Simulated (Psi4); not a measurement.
# AlHCl: geometry relaxation (part 1 of 3)

- system: AlHCl, multiplicity 2
- method: M06-2X/def2-SVP, UKS (Psi4 1.11)

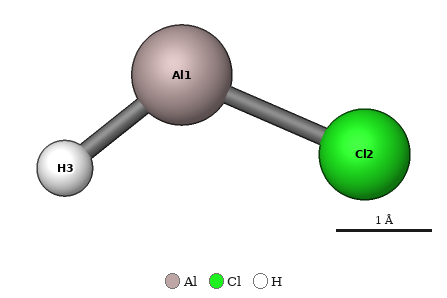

Fig. 1: The starting structure (ball-and-stick view, seen on its broad side; atoms are numbered from 1 in the order of the input). Sticks mark near contacts. Bond lengths as drawn: Al–Cl 2.10 Å and Al–H 1.58 Å.

**Input file (alclh.inp)**
```
memory 1600 MB

molecule geom {
  0 2
  Al     0.279600    -1.437300     0.212700
  Cl    -1.264200    -2.156100    -1.022900
  H      1.187800    -2.499800     0.941600
  symmetry c1
}

set {
  basis        def2-SVP
  reference    uks
  geom_maxiter 50
}

result = opt("m06-2x")
```

Command:
```bash
psi4 alclh.inp alclh.out -n 1
```

**The program's output**
```
Psi4 1.11 release

gradient() will perform analytic gradient computation.

   => Loading Basis Set <=

    Name: DEF2-SVP
    Role: ORBITAL
    Keyword: BASIS

         ---------------------------------------------------------
                                   SCF
                              UKS Reference
                        1 Threads,   1525 MiB Core
         ---------------------------------------------------------

  ==> Geometry <==

    Molecular point group: c1
    Full point group: Cs

    Geometry (in Angstrom), charge = 0, multiplicity = 2:

       Center              X                  Y                   Z               Mass
    ------------   -----------------  -----------------  -----------------  -----------------
         AL           1.079652798280     0.416251310670     0.000000000000    26.981538530000
         CL          -0.897725573034    -0.302549090457    -0.000000000000    34.968852682000
         H            2.244178963733    -0.646249282260     0.000000000000     1.007825032230

  Running in c1 symmetry.

  Rotational constants: A =      9.20286  B =      0.23685  C =      0.23091 [cm^-1]
  Rotational constants: A = 275894.70708  B =   7100.65607  C =   6922.49302 [MHz]
  Nuclear repulsion =   62.794657091725853

  Charge       = 0
  Multiplicity = 2
  Electrons    = 31
  Nalpha       = 16
  Nbeta        = 15

  ==> Algorithm <==

  SCF Algorithm Type is DF.
  DIIS enabled.
  MOM disabled.
  Fractional occupation disabled.
  Guess Type is SAD.
  Energy threshold   = 1.00e-08
  Density threshold  = 1.00e-08
  Integral threshold = 1.00e-12

  ==> Primary Basis <==

  Basis Set: DEF2-SVP
    Blend: DEF2-SVP
    Number of shells: 19
    Number of basis functions: 41
    Number of Cartesian functions: 43
    Spherical Harmonics?: true
    Max angular momentum: 2

  ==> DFT Potential <==

   => LibXC <=

    Version 7.1.2

   => Composite Functional: M06-2X <=

    Deriv               =              1
    GGA                 =           TRUE
    Meta                =           TRUE

    Exchange Hybrid     =           TRUE
    MP2 Hybrid          =          FALSE

   => Exchange Functionals <=

    1.0000   XC_HYB_MGGA_X_M06_2X

   => Exact (HF) Exchange <=

    0.5400               HF

   => Correlation Functionals <=

    1.0000   XC_MGGA_C_M06_2X

   => LibXC Density Thresholds  <==

    XC_MGGA_C_M06_2X:  1.00E-12
    XC_HYB_MGGA_X_M06_2X:  1.00E-15

   => Molecular Quadrature <=

    Radial Scheme          =       TREUTLER
    Pruning Scheme         =           NONE
    Nuclear Scheme         =       TREUTLER

    Blocking Scheme        =         OCTREE
    BS radius alpha        =              1
    Pruning alpha          =              1
    Radial Points          =             75
    Spherical Points       =            302
    Total Points           =          64837
    Total Blocks           =            566
    Max Points             =            256
    Max Functions          =             40
    Weights Tolerance      =       1.00E-15

   => Loading Basis Set <=

    Name: (DEF2-SVP AUX)
    Role: JKFIT
    Keyword: DF_BASIS_SCF

  ==> Integral Setup <==

  DFHelper Memory: AOs need 0.004 GiB; user supplied 0.957 GiB.
  SCF_SUBTYPE=INCORE selected. In-core MEM_DF algorithm will be used.
  Using in-core AOs.

  ==> MemDFJK: Density-Fitted J/K Matrices <==

    J tasked:                   Yes
    K tasked:                   Yes
    wK tasked:                   No
    Memory [MiB]:               980
    Algorithm:                 Core
    Schwarz Cutoff:           1E-12
    Mask sparsity (%):       0.8328
    Fitting Condition:        1E-10

   => Auxiliary Basis Set <=

  Basis Set: (DEF2-SVP AUX)
    Blend: DEF2-UNIVERSAL-JKFIT
    Number of shells: 82
    Number of basis functions: 274
    Number of Cartesian functions: 330
    Spherical Harmonics?: true
    Max angular momentum: 4

  Cached 100.0% of DFT collocation blocks in 0.160 [GiB].

  Minimum eigenvalue in the overlap matrix is 3.7421075808E-02.
  Reciprocal condition number of the overlap matrix is 1.1335884390E-02.
    Using symmetric orthogonalization.

  ==> Pre-Iterations <==

  SCF Guess: Superposition of Atomic Densities via on-the-fly atomic UHF (no occupation information).

   -------------------------
    Irrep   Nso     Nmo
   -------------------------
     A         41      41
   -------------------------
    Total      41      41
   -------------------------

  ==> Iterations <==

                           Total Energy        Delta E     RMS |[F,P]|

   @DF-UKS iter SAD:  -702.61072780456391   -7.02611e+02   0.00000e+00
   @DF-UKS iter   1:  -702.97275282067096   -3.62025e-01   4.54109e-03 DIIS/ADIIS
   @DF-UKS iter   2:  -702.98417892128839   -1.14261e-02   3.04988e-03 DIIS/ADIIS
   @DF-UKS iter   3:  -702.99320334129789   -9.02442e-03   4.46330e-04 DIIS/ADIIS
   @DF-UKS iter   4:  -702.99343688222655   -2.33541e-04   8.78502e-05 DIIS
   @DF-UKS iter   5:  -702.99345178020292   -1.48980e-05   2.71630e-05 DIIS
   @DF-UKS iter   6:  -702.99345396158469   -2.18138e-06   9.89272e-06 DIIS
   @DF-UKS iter   7:  -702.99345436226474   -4.00680e-07   2.85657e-06 DIIS
   @DF-UKS iter   8:  -702.99345440429772   -4.20330e-08   7.18011e-07 DIIS
   @DF-UKS iter   9:  -702.99345440612183   -1.82411e-09   1.77675e-07 DIIS
   @DF-UKS iter  10:  -702.99345440621471   -9.28821e-11   4.98803e-08 DIIS
   @DF-UKS iter  11:  -702.99345440622471   -1.00044e-11   1.03007e-08 DIIS
   @DF-UKS iter  12:  -702.99345440622506   -3.41061e-13   2.31048e-09 DIIS
  Energy and wave function converged.

  ==> Post-Iterations <==

   Electrons on quadrature grid:
      Nalpha   =   15.9999983903 ; deviation = -1.610e-06
      Nbeta    =   14.9999989133 ; deviation = -1.087e-06
      Ntotal   =   30.9999973036 ; deviation = -2.696e-06

   @Spin Contamination Metric:   2.709288859E-03
   @S^2 Expected:                7.500000000E-01
   @S^2 Observed:                7.527092889E-01
   @S   Expected:                5.000000000E-01
   @S   Observed:                5.000000000E-01

    Orbital Energies [Eh]
    ---------------------

    Alpha Occupied:

       1A   -102.617641     2A    -56.892140     3A     -9.788275
       4A     -7.513118     5A     -7.509988     6A     -7.509834
       7A     -4.415675     8A     -2.918918     9A     -2.918886
      10A     -2.915135    11A     -0.898391    12A     -0.492815
      13A     -0.415005    14A     -0.390347    15A     -0.386821
      16A     -0.248252

    Alpha Virtual:

      17A     -0.041618    18A      0.052166    19A      0.102630
      20A      0.125323    21A      0.301191    22A      0.320960
      23A      0.328303    24A      0.404395    25A      0.410997
      26A      0.415409    27A      0.483419    28A      0.522634
      29A      0.669973    30A      0.773332    31A      0.857645
      32A      0.864218    33A      0.888428    34A      0.903439
      35A      0.974916    36A      1.024365    37A      1.041507
      38A      1.368427    39A      1.569335    40A      1.597977
      41A      2.018586

    Beta Occupied:

       1A   -102.616733     2A    -56.888290     3A     -9.787884
       4A     -7.511560     5A     -7.509854     6A     -7.508587
       7A     -4.411020     8A     -2.917461     9A     -2.914321
      10A     -2.910359    11A     -0.893495    12A     -0.473671
      13A     -0.396750    14A     -0.388820    15A     -0.376261

    Beta Virtual:

      16A     -0.092967    17A     -0.036685    18A      0.043795
      19A      0.081920    20A      0.095817    21A      0.276318
      22A      0.299367    23A      0.320947    24A      0.401744
      25A      0.419455    26A      0.426231    27A      0.481848
      28A      0.525290    29A      0.660686    30A      0.800736
      31A      0.860034    32A      0.867964    33A      0.890465
      34A      0.910185    35A      0.979603    36A      1.024830
      37A      1.047224    38A      1.365610    39A      1.582306
      40A      1.609838    41A      2.011843

    Final Occupation by Irrep:
              A
    DOCC [    15 ]
    SOCC [     1 ]
    NA   [    16 ]
    NB   [    15 ]

  @DF-UKS Final Energy:  -702.99345440622506

   => Energetics <=

    Nuclear Repulsion Energy =             62.7946570917258526
    One-Electron Energy =               -1098.0971691332892988
    Two-Electron Energy =                 354.6983829193165434
    DFT Exchange-Correlation Energy =     -22.3893252839781276
    Empirical Dispersion Energy =           0.0000000000000000
    VV10 Nonlocal Energy =                  0.0000000000000000
    Total Energy =                       -702.9934544062249415

  UHF NO Occupations:
  HONO-2 :   14  A 1.9996795
  HONO-1 :   15  A 1.9991214
  HONO-0 :   16  A 1.0000000
  LUNO+0 :   17  A 0.0008786
  LUNO+1 :   18  A 0.0003205
  LUNO+2 :   19  A 0.0001386
  LUNO+3 :   20  A 0.0000127

Computation Completed

Properties will be evaluated at   0.000000,   0.000000,   0.000000 [a0]

Properties computed using the SCF density matrix

 Multipole Moments:

 ------------------------------------------------------------------------------------
     Multipole            Electronic (a.u.)      Nuclear  (a.u.)        Total (a.u.)
 ------------------------------------------------------------------------------------

 L = 1.  Multiply by 2.5417464519 to convert [e a0] to [Debye]
 Dipole X            :         -1.4162120            1.9243659            0.5081539
 Dipole Y            :          1.0902225           -0.7149151            0.3753073
 Dipole Z            :          0.0000000            0.0000000            0.0000000
 Magnitude           :                                                    0.6317246

 ------------------------------------------------------------------------------------

	total time  =          9 seconds =       0.15 minutes

         ------------------------------------------------------------
                                   SCF GRAD
         ------------------------------------------------------------

  ==> Geometry <==

    Molecular point group: c1
    Full point group: Cs

    Geometry (in Angstrom), charge = 0, multiplicity = 2:

       Center              X                  Y                   Z               Mass
    ------------   -----------------  -----------------  -----------------  -----------------
         AL           1.079652798280     0.416251310670     0.000000000000    26.981538530000
         CL          -0.897725573034    -0.302549090457    -0.000000000000    34.968852682000
         H            2.244178963733    -0.646249282260     0.000000000000     1.007825032230

  Nuclear repulsion =   62.794657091725853

  ==> Basis Set <==

  Basis Set: DEF2-SVP
    Blend: DEF2-SVP
    Number of shells: 19
    Number of basis functions: 41
    Number of Cartesian functions: 43
    Spherical Harmonics?: true
    Max angular momentum: 2

  ==> DFJKGrad: Density-Fitted SCF Gradients <==

    Gradient:                    1
    J tasked:                  Yes
    K tasked:                  Yes
    wK tasked:                  No
    Integrals threads:           1
    Memory [MiB]:             1144
    Schwarz Cutoff:          1E-12
    Fitting Condition:       1E-10

   => Auxiliary Basis Set <=

  Basis Set: (DEF2-SVP AUX)
    Blend: DEF2-UNIVERSAL-JKFIT
    Number of shells: 82
    Number of basis functions: 274
    Number of Cartesian functions: 330
    Spherical Harmonics?: true
    Max angular momentum: 4

   => Molecular Quadrature <=

    Radial Scheme          =       TREUTLER
    Pruning Scheme         =           NONE
    Nuclear Scheme         =       TREUTLER

    Blocking Scheme        =         OCTREE
    BS radius alpha        =              1
    Pruning alpha          =              1
    Radial Points          =             75
    Spherical Points       =            302
    Total Points           =          64837
    Total Blocks           =            566
    Max Points             =            256
    Max Functions          =             40
    Weights Tolerance      =       1.00E-15

  -Total Gradient:
     Atom            X                  Y                   Z
    ------   -----------------  -----------------  -----------------
       1       -0.000238227348    -0.006331610862    -0.000000000000
       2        0.003923206523     0.002271470869    -0.000000000000
       3       -0.003098653935     0.004311405004    -0.000000000000

	total time  =          2 seconds =       0.03 minutes

    			-----------------------------------------

    			 OPTKING 3.0: for geometry optimizations

    			        with contributions from

    			-----------------------------------------

	                            ===> Fragment 1 <==

	 Z (Atomic Numbers)          Masses                          Geom
	      13.000000            26.981539          2.04024810  0.78660098  0.00000000
	      17.000000            34.968853         -1.69645547 -0.57173492 -0.00000000
	       1.000000             1.007825          4.24088362 -1.22123415  0.00000000

	 - Coordinate -           - BOHR/RAD -       - ANG/DEG -
	 R(1,2)           =         3.975931           2.103972
	 R(1,3)           =         2.978959           1.576397
	 B(2,1,3)         =         2.053314         117.646223

	        --- Internal Coordinate Step in ANG or DEG, aJ/ANG or AJ/DEG ---
	-------------------------------------------------------------------------------
	           Coordinate      Previous         Force          Change          New
	           ----------      --------        ------          ------        ------
	               R(1,2)       2.10397        0.03487        0.00896       2.11293
	               R(1,3)       1.57640        0.04373        0.02015       1.59655
	             B(2,1,3)     117.64622       -0.00022       -1.01921     116.62701
	-------------------------------------------------------------------------------

	                                 ==> Convergence Check <==

	Measures of convergence in internal coordinates in au.

	Criteria marked as inactive (o), active & met (*), and active & unmet ( ).

	----------------------------------------------------------------------------------------------~
	   Step    Total Energy     Delta E     Max Force     RMS Force      Max Disp      RMS Disp   ~
	----------------------------------------------------------------------------------------------~
	  Convergence Criteria     1.00e-06 *    3.00e-04 *             o    1.20e-03 *             o~
	----------------------------------------------------------------------------------------------~
	     1    -702.99345441   -7.03e+02      5.31e-03      4.25e-03 o    3.81e-02      2.62e-02 o  ~
	----------------------------------------------------------------------------------------------

Next Geometry in Ang
	Fragment 1 (Ang)

	   Al   1.0788646779   0.4310138590   0.0000000000
	   Cl  -0.9008329053  -0.3074146047  -0.0000000000
	    H   2.2480744164  -0.6561463163   0.0000000000

    Structure for next step:
    Molecular point group: c1
    Full point group: Cs

    Geometry (in Angstrom), charge = 0, multiplicity = 2:

    AL           1.080865983149     0.427548062974     0.000000000000
    CL          -0.898831600015    -0.310880400766    -0.000000000000
    H            2.250075721727    -0.659612112394     0.000000000000

gradient() will perform analytic gradient computation.

  ==> Geometry <==

    Molecular point group: c1
    Full point group: Cs
```

The Psi4 run behind this (3 atoms in its input) took 41 s on one thread of Intel Xeon at 2.5 GHz (Skylake/Cascade Lake). The host was shared with other jobs.
